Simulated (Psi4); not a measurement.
# [SiPH6]+ (SMILES [SiH3][PH3+]): a chain of runs

Wanted: a structure relaxation (B3LYP/cc-pVDZ), then vibrational wavenumbers, then a single-point energy (MP2/cc-pVTZ) of [SiPH6]+. 

The calculation is run with Psi4 1.11.

**1. The structure to begin with**

[SiPH6]+ has 8 atoms, charge +1, and is taken as a singlet. As SMILES, `[SiH3][PH3+]`. Geometry: relaxed at GFN2-xTB. The run starts from this shape.

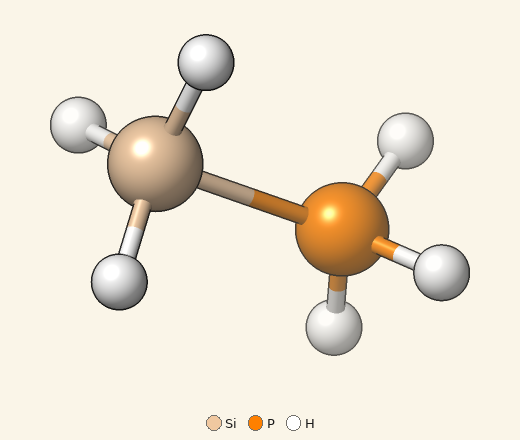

The structure, seen from a chosen angle (silicon light orange, phosphorus orange, hydrogen white).

**2. A structure relaxation at B3LYP/cc-pVDZ (density fitting) (run 1)**

h6psi.in reads:

```
memory 1.6 GB

molecule {
  1 1
  Si    -0.470960     0.566370    -1.099950
  P      0.365010    -0.443380     0.859200
  H     -0.094330    -0.437370    -2.091670
  H     -1.888550     0.663780    -0.763060
  H      0.295360     1.809660    -1.096990
  H      0.210770     0.229090     2.051630
  H      1.715080    -0.712290     0.918170
  H     -0.132380    -1.675860     1.222670
  symmetry c1
}

set geom_maxiter 60

optimize('b3lyp/cc-pVDZ')
```

Run with:

```sh
$ psi4 -n 1 h6psi.in h6psi.out
```

h6psi.out:

```text
Psi4 1.11 release

gradient() will perform analytic gradient computation.

   => Loading Basis Set <=

    Name: CC-PVDZ
    Role: ORBITAL
    Keyword: BASIS

         ---------------------------------------------------------
                                   SCF
                              RKS Reference
                        1 Threads,   1525 MiB Core
         ---------------------------------------------------------

  ==> Geometry <==

    Molecular point group: c1
    Full point group: C1

    Geometry (in Angstrom), charge = 1, multiplicity = 1:

       Center              X                  Y                   Z               Mass
    ------------   -----------------  -----------------  -----------------  -----------------
         SI          -0.443828223737     0.535781305936    -1.039671961705    27.976926534650
         P            0.392141776263    -0.473968694064     0.919478038295    30.973761998420
         H           -0.067198223737    -0.467958694064    -2.031391961705     1.007825032230
[... 4 lines of this table left out ...]
         H           -0.105248223737    -1.706448694064     1.282948038295     1.007825032230

  Running in c1 symmetry.

  Rotational constants: A =      1.57388  B =      0.16325  C =      0.16324 [cm^-1]
  Rotational constants: A =  47183.68242  B =   4893.97880  C =   4893.79277 [MHz]
  Nuclear repulsion =   97.140784448288514

  Charge       = 1
  Multiplicity = 1
  Electrons    = 34
  Nalpha       = 17
  Nbeta        = 17

  ==> Algorithm <==

  SCF Algorithm Type is DF.
  DIIS enabled.
  MOM disabled.
  Fractional occupation disabled.
  Guess Type is SAD.
  Energy threshold   = 1.00e-08
  Density threshold  = 1.00e-08
  Integral threshold = 1.00e-12

  ==> Primary Basis <==

  Basis Set: CC-PVDZ
    Blend: CC-PVDZ
    Number of shells: 34
    Number of basis functions: 66
    Number of Cartesian functions: 68
    Spherical Harmonics?: true
    Max angular momentum: 2

  ==> DFT Potential <==

   => LibXC <=

    Version 7.1.2

   => Composite Functional: B3LYP <=

    B3LYP Hyb-GGA Exchange-Correlation Functional

    Deriv               =              1
    GGA                 =           TRUE
    Meta                =          FALSE

    Exchange Hybrid     =           TRUE
    MP2 Hybrid          =          FALSE

   => Exchange Functionals <=

    0.0800   Slater exchange
    0.7200         Becke 88

   => Exact (HF) Exchange <=

    0.2000               HF

   => Correlation Functionals <=

    0.1900   Vosko, Wilk & Nusair (VWN5_RPA)
    0.8100   Lee, Yang & Parr

   => LibXC Density Thresholds  <==

    XC_HYB_GGA_XC_B3LYP:  1.00E-15

   => Molecular Quadrature <=

    Radial Scheme          =       TREUTLER
    Pruning Scheme         =           NONE
    Nuclear Scheme         =       TREUTLER

    Blocking Scheme        =         OCTREE
    BS radius alpha        =              1
    Pruning alpha          =              1
    Radial Points          =             75
    Spherical Points       =            302
    Total Points           =         173269
    Total Blocks           =           1360
    Max Points             =            256
    Max Functions          =             66
    Weights Tolerance      =       1.00E-15

   => Loading Basis Set <=

    Name: (CC-PVDZ AUX)
    Role: JKFIT
    Keyword: DF_BASIS_SCF

  ==> Integral Setup <==

  DFHelper Memory: AOs need 0.013 GiB; user supplied 0.819 GiB.
  SCF_SUBTYPE=INCORE selected. In-core MEM_DF algorithm will be used.
  Using in-core AOs.

  ==> MemDFJK: Density-Fitted J/K Matrices <==

    J tasked:                   Yes
    K tasked:                   Yes
    wK tasked:                   No
    Memory [MiB]:               838
    Algorithm:                 Core
    Schwarz Cutoff:           1E-12
    Mask sparsity (%):       0.0000
    Fitting Condition:        1E-10

   => Auxiliary Basis Set <=

  Basis Set: (CC-PVDZ AUX)
    Blend: CC-PVDZ-JKFIT
    Number of shells: 126
    Number of basis functions: 362
    Number of Cartesian functions: 410
    Spherical Harmonics?: true
    Max angular momentum: 3

  Cached 100.0% of DFT collocation blocks in 0.299 [GiB].

  Minimum eigenvalue in the overlap matrix is 9.4357770336E-03.
  Reciprocal condition number of the overlap matrix is 2.2319486893E-03.
    Using symmetric orthogonalization.

  ==> Pre-Iterations <==

  SCF Guess: Superposition of Atomic Densities via on-the-fly atomic UHF (no occupation information).

   -------------------------
    Irrep   Nso     Nmo
   -------------------------
     A         66      66
   -------------------------
    Total      66      66
   -------------------------

  ==> Iterations <==

                           Total Energy        Delta E     RMS |[F,P]|

   @DF-RKS iter SAD:  -634.16860294364437   -6.34169e+02   0.00000e+00
   @DF-RKS iter   1:  -634.18346999584071   -1.48671e-02   2.27308e-03 ADIIS/DIIS
   @DF-RKS iter   2:  -634.19644347621249   -1.29735e-02   1.06820e-03 ADIIS/DIIS
   @DF-RKS iter   3:  -634.19992798254805   -3.48451e-03   2.00095e-04 ADIIS/DIIS
   @DF-RKS iter   4:  -634.20005831474703   -1.30332e-04   3.97921e-05 DIIS
   @DF-RKS iter   5:  -634.20006368685495   -5.37211e-06   5.84371e-06 DIIS
   @DF-RKS iter   6:  -634.20006379012261   -1.03268e-07   1.74981e-06 DIIS
   @DF-RKS iter   7:  -634.20006379959943   -9.47682e-09   2.09492e-07 DIIS
   @DF-RKS iter   8:  -634.20006379977644   -1.77010e-10   1.52361e-08 DIIS
   @DF-RKS iter   9:  -634.20006379977758   -1.13687e-12   3.46059e-09 DIIS
  Energy and wave function converged.

  ==> Post-Iterations <==

   Electrons on quadrature grid:
      Ntotal   =   34.0000029413 ; deviation = 2.941e-06

[... 31 lines left out ...]
    Nuclear Repulsion Energy =             97.1407844482885139
[... 2 lines left out ...]
    DFT Exchange-Correlation Energy =     -37.2040385442061989
[... 2 lines left out ...]
    Total Energy =                       -634.2000637997775812
[... 16 lines left out ...]
 Dipole Z            :          0.6972673           -0.3039032            0.3933641
[... 123 lines left out ...]
	Measures of convergence in internal coordinates in au.
[... 87 lines left out ...]
    Weights Tolerance      =       1.00E-15
[... 42 lines left out ...]
   @DF-RKS iter   1:  -634.20440492583782   -7.02772e-02   2.78771e-04 ADIIS/DIIS
[... 2 lines left out ...]
   @DF-RKS iter   4:  -634.20470066795963   -1.30332e-06   4.73752e-06 DIIS
[... 2 lines left out ...]
   @DF-RKS iter   7:  -634.20470074078537   -1.43814e-10   1.76311e-08 DIIS
[... 8 lines left out ...]
    Final Occupation by Irrep:
[... 10 lines left out ...]
    One-Electron Energy =               -1059.7649700027900508
[... 2 lines left out ...]
    Empirical Dispersion Energy =           0.0000000000000000
[... 16 lines left out ...]
 Dipole X            :          0.3862035           -0.1834068            0.2027967
[... 44 lines left out ...]
    Weights Tolerance      =       1.00E-15
[... 54 lines left out ...]
	   Step    Total Energy     Delta E     Max Force     RMS Force      Max Disp      RMS Disp
[... 91 lines left out ...]
                           Total Energy        Delta E     RMS |[F,P]|
[... 3 lines left out ...]
   @DF-RKS iter   2:  -634.20502884910491   -6.13351e-06   4.95098e-05 DIIS
[... 2 lines left out ...]
   @DF-RKS iter   5:  -634.20503808254921   -1.65517e-09   2.31064e-07 DIIS
[... 2 lines left out ...]
  Energy and wave function converged.
[... 16 lines left out ...]
    Nuclear Repulsion Energy =             96.2859768217316798
[... 2 lines left out ...]
    DFT Exchange-Correlation Energy =     -37.1614895463160266
[... 2 lines left out ...]
    Total Energy =                       -634.2050380827289473
[... 16 lines left out ...]
 Dipole Z            :          1.0482486           -0.5352764            0.5129722
[... 92 lines left out ...]
	Measures of convergence in internal coordinates in au.
[... 76 lines left out ...]
    Weights Tolerance      =       1.00E-15
[... 22 lines left out ...]
   @DF-RKS iter   1:  -634.20507305677461    4.52430e-03   3.66358e-05 DIIS
[... 2 lines left out ...]
   @DF-RKS iter   4:  -634.20507876755755   -1.15401e-08   4.18898e-07 DIIS
[... 2 lines left out ...]
   @DF-RKS iter   7:  -634.20507876820022   -6.82121e-13   1.17205e-09 DIIS
[... 13 lines left out ...]
  @DF-RKS Final Energy:  -634.20507876820022
[... 5 lines left out ...]
    Two-Electron Energy =                 366.7653174056722492
[... 2 lines left out ...]
    VV10 Nonlocal Energy =                  0.0000000000000000
[... 16 lines left out ...]
 Dipole Y            :         -0.5675179            0.2952472           -0.2722707
[... 91 lines left out ...]
	                                 ==> Convergence Check <==
[... 8 lines left out ...]
	  Convergence Criteria     1.00e-06 *    3.00e-04 *             o    1.20e-03 *             o
[... 91 lines left out ...]
   @DF-RKS iter   0:  -634.20567912420381   -6.34206e+02   1.55523e-05
[... 2 lines left out ...]
   @DF-RKS iter   3:  -634.20507914228961   -4.77120e-08   1.48211e-07 DIIS
[... 2 lines left out ...]
  Energy and wave function converged.
[... 18 lines left out ...]
    Virtual:

      18A     -0.213344    19A     -0.200248    20A     -0.200244
      21A     -0.164551    22A     -0.136881    23A     -0.130795
      24A     -0.130790    25A      0.035056    26A      0.060073
[... 12 lines of this table left out ...]
      63A      1.774300    64A      1.774357    65A      1.871607
      66A      1.871687

    Final Occupation by Irrep:
              A
    DOCC [    17 ]
    NA   [    17 ]
    NB   [    17 ]

  @DF-RKS Final Energy:  -634.20507914237965

   => Energetics <=

    Nuclear Repulsion Energy =             96.4466905378375543
    One-Electron Energy =               -1060.2749820051126335
    Two-Electron Energy =                 366.7874829769484677
    DFT Exchange-Correlation Energy =     -37.1642706520529629
    Empirical Dispersion Energy =           0.0000000000000000
    VV10 Nonlocal Energy =                  0.0000000000000000
    Total Energy =                       -634.2050791423796454

Computation Completed

Properties will be evaluated at   0.000000,   0.000000,   0.000000 [a0]

Properties computed using the SCF density matrix

 Multipole Moments:

 ------------------------------------------------------------------------------------
     Multipole            Electronic (a.u.)      Nuclear  (a.u.)        Total (a.u.)
 ------------------------------------------------------------------------------------

 L = 1.  Multiply by 2.5417464519 to convert [e a0] to [Debye]
 Dipole X            :          0.4684903           -0.2425506            0.2259397
 Dipole Y            :         -0.5677251            0.2951475           -0.2725776
 Dipole Z            :          1.1007441           -0.5716608            0.5290833
 Magnitude           :                                                    0.6366132

 ------------------------------------------------------------------------------------

	total time  =          2 seconds =       0.03 minutes

         ------------------------------------------------------------
                                   SCF GRAD
         ------------------------------------------------------------

  ==> Geometry <==

    Molecular point group: c1
    Full point group: C1

    Geometry (in Angstrom), charge = 1, multiplicity = 1:

       Center              X                  Y                   Z               Mass
    ------------   -----------------  -----------------  -----------------  -----------------
         SI          -0.441393796653     0.531966828018    -1.032810223085    27.976926534650
         P            0.394183780318    -0.475164472418     0.922482863004    30.973761998420
         H           -0.081861422814    -0.464947366438    -2.070868361028     1.007825032230
[... 4 lines of this table left out ...]
         H           -0.180578366603    -1.739299115359     1.203093015588     1.007825032230

  Nuclear repulsion =   96.446690537837554

   => Molecular Quadrature <=

    Radial Scheme          =       TREUTLER
    Pruning Scheme         =           NONE
    Nuclear Scheme         =       TREUTLER

    Blocking Scheme        =         OCTREE
    BS radius alpha        =              1
    Pruning alpha          =              1
    Radial Points          =             75
    Spherical Points       =            302
    Total Points           =         173361
    Total Blocks           =           1361
    Max Points             =            256
    Max Functions          =             66
    Weights Tolerance      =       1.00E-15

  -Total Gradient:
     Atom            X                  Y                   Z
    ------   -----------------  -----------------  -----------------
       1       -0.000038549546     0.000028578863    -0.000063163866
       2        0.000019293154    -0.000034407922     0.000061365598
       3        0.000008771445    -0.000000755829     0.000003401135
[... 4 lines of this table left out ...]
       8       -0.000003251306    -0.000002265656     0.000004701131

	total time  =          1 seconds =       0.02 minutes

    			-----------------------------------------

    			 OPTKING 3.0: for geometry optimizations

    			        with contributions from

    			-----------------------------------------

	                            ===> Fragment 1 <==

	 Z (Atomic Numbers)          Masses                          Geom
	      14.000000            27.976927         -0.83411339  1.00527161 -1.95172846
	      15.000000            30.973762          0.74489939 -0.89793072  1.74323997
	       1.000000             1.007825         -0.15469567 -0.87862319 -3.91337404
[... 4 lines of this table left out ...]
	       1.000000             1.007825         -0.34124366 -3.28679898  2.27351630

	 - Coordinate -           - BOHR/RAD -       - ANG/DEG -
	 R(1,2)           =         4.446150           2.352801
	 R(1,3)           =         2.803341           1.483464
	 R(1,4)           =         2.803315           1.483450
[... 24 lines of this table left out ...]
	 D(5,1,2,8)       =         3.140168         179.918376

	        --- Internal Coordinate Step in ANG or DEG, aJ/ANG or AJ/DEG ---
	-------------------------------------------------------------------------------
	           Coordinate      Previous         Force          Change          New
	           ----------      --------        ------          ------        ------
	               R(1,2)       2.35280       -0.00048       -0.00039       2.35241
	               R(1,3)       1.48346        0.00000        0.00000       1.48347
	               R(1,4)       1.48345        0.00002        0.00001       1.48346
[... 24 lines of this table left out ...]
	           D(5,1,2,8)     179.91838       -0.00000        0.05543     179.97381
	-------------------------------------------------------------------------------

	                                 ==> Convergence Check <==

	Measures of convergence in internal coordinates in au.

	Criteria marked as inactive (o), active & met (*), and active & unmet ( ).

	----------------------------------------------------------------------------------------------
	   Step    Total Energy     Delta E     Max Force     RMS Force      Max Disp      RMS Disp
	----------------------------------------------------------------------------------------------
	  Convergence Criteria     1.00e-06 *    3.00e-04 *             o    1.20e-03 *             o
	----------------------------------------------------------------------------------------------
	     5    -634.20507914   -3.74e-07 *    5.79e-05 *    1.63e-05 o    1.32e-03      6.49e-04 o  ~
	----------------------------------------------------------------------------------------------

Next Geometry in Ang
	Fragment 1 (Ang)

	   Si  -0.4412177036   0.5318987211  -1.0326155156
	    P   0.3942458836  -0.4750550992   0.9223512203
	    H  -0.0825205922  -0.4652804382  -2.0707147976
[... 4 lines of this table left out ...]
	    H  -0.1801842841  -1.7394599433   1.2023236613

    Final optimized geometry and variables:
    Molecular point group: c1
    Full point group: C1

    Geometry (in Angstrom), charge = 1, multiplicity = 1:

    SI          -0.441393796653     0.531966828018    -1.032810223085
    P            0.394183780318    -0.475164472418     0.922482863004
    H           -0.081861422814    -0.464947366438    -2.070868361028
[... 4 lines of this table left out ...]
    H           -0.180578366603    -1.739299115359     1.203093015588

    Psi4 run time: 0:00:19.94

[set-up sections that repeat, and orbital energies of the middle runs, are left out above]
```

The script printed:

```text
Optimizer: Optimization complete!
```

Wall time 21 s (1 thread of Intel Xeon 6975P-C (Granite Rapids), shared host); peak memory 0.62 GiB.

Step by step:

```tsv
step	energy from the first frame kept (eV)	largest force (eV/Å)
0	0.0000	1.0915
1	-0.1262	0.4111
2	-0.1354	0.1406
3	-0.1365	0.0107
4	-0.1365	0.0041
```

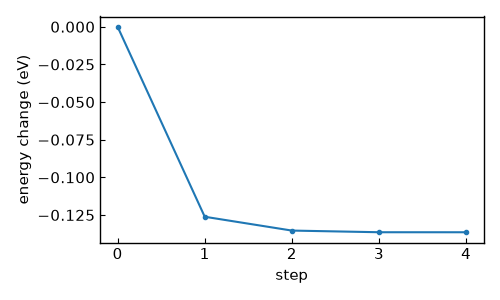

Energy along the run.

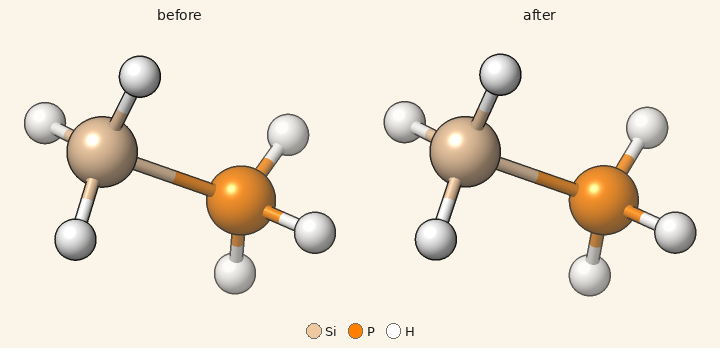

Before and after, at one scale.

After the run. Bond lengths: Si1–P2 2.353 Å, Si1–H3 1.483 Å, Si1–H4 1.483 Å, Si1–H5 1.483 Å, P2–H6 1.417 Å, P2–H7 1.417 Å, P2–H8 1.417 Å. Some angles: Si1–P2–H6 113.7°, Si1–P2–H7 113.7°, Si1–P2–H8 113.7°, P2–Si1–H3 102.0°, P2–Si1–H4 102.0°, P2–Si1–H5 102.0°, H6–P2–H7 104.9°, H6–P2–H8 104.9°, H7–P2–H8 104.9°, H3–Si1–H4 115.8°.

[end of part 1 of 2]
